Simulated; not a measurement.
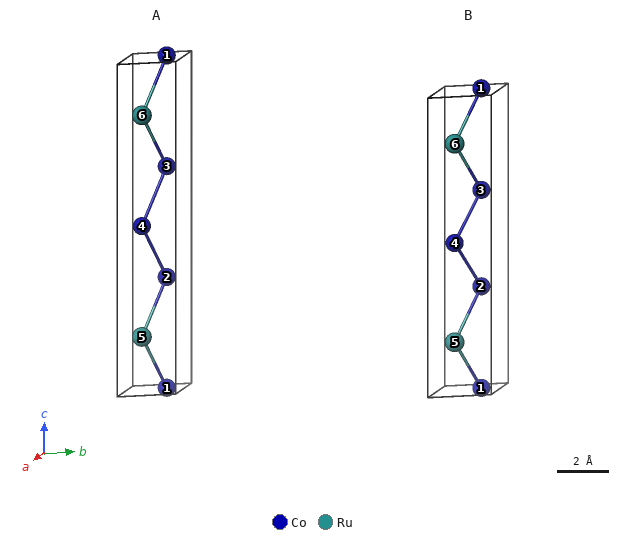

Two geometries of crystalline Co$_{2}$Ru (a generated structure, set up in P-6m2) (coarse preliminary run), drawn at one scale. One is the start of a relaxation, the other its converged end. A ball-and-stick model of the cell of the calculation, seen slightly off an axis.

The calculation used DFT PBE, scalar-relativistic, plane waves, PAW. Settings: plane-wave cutoff 420 eV; k-point mesh 12 × 12 × 2; occupations gaussian; smearing width 0.1 eV; collinear spin; cell and atoms relaxed; force threshold 0.04 eV/Å; at most 70 steps.

**Which geometry has the lower energy?**

Structure B is the relaxed one. The energy falls by 311 meV per atom in 5 accepted moves (7 points after the start). The largest force component goes from 0.47 to 0.0034 eV/Å. Pressure: 23.11 GPa at the start and 0.02 GPa at the end. The SCF was repeated twice at an unchanged geometry on a basis and grid sized afresh for the cell, which shifted the energy by 4.4 meV per atom at most. The largest moves relative to the cell, 0.069 Å, are those of Co2 and Co3. Co3 goes along −c. Largest moves by element: Co 0.069 Å, Ru 0.024 Å. The drawn cell changes as follows: a = b 2.423 → 2.612 Å (+7.8 %), c 13.493 → 12.163 Å (−9.9 %); the volume changes by +4.8 %. Some distances before and after: Co1–Co1 2.423 → 2.612 Å, Ru5–Ru5 2.423 → 2.612 Å, Co2–Co4 2.648 → 2.472 Å, Co1–Ru5 2.648 → 2.546 Å. The space group stays P-6m2 (No. 187). The program noted that the starting moments weren't kept. The run may lie on a higher electronic state than the lowest, so the end point isn't shown to be the ground-state structure.

Time and hardware: the PBE cell relaxation behind this (6 atoms in its input) took 3.9 min on 4 threads of Intel Xeon at 2.7 GHz, with a peak memory of 1.5 GiB. Command: `dft run input.yaml --threads 4 --pin off --max-ram 8192MiB --backend cpu --events-out ev --progress --plain --runs-dir out`. The host was shared with other jobs. The program was a development build.
